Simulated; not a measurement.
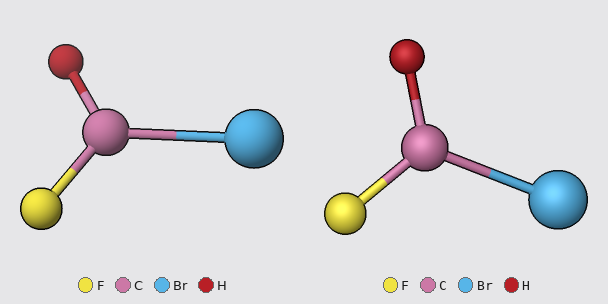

Both panels show the same species.

Charge +1, singlet. The geometry was computed by an optimisation with PBE0-D4/def2-TZVP. No frequency run is at hand to confirm it as a minimum.

Which formula does it have?

CHBrF⁺, 4 atoms: 1 carbon, 1 hydrogen, 1 bromine and 1 fluorine.

Count the bonded pairs by element.

1 C–F, 1 C–Br, 1 C–H.

Which point group does it belong to?

Cs.

Name some functional groups or characteristic bonds that it holds.

Among them: C–F bond, C–Br bond.

Cost: the PBE0-D4/def2-TZVP relaxation behind this (4 atoms in its input) needed 29 s (wall time) on 2 threads of AMD EPYC 7571. The host was shared, and the program was a development build.
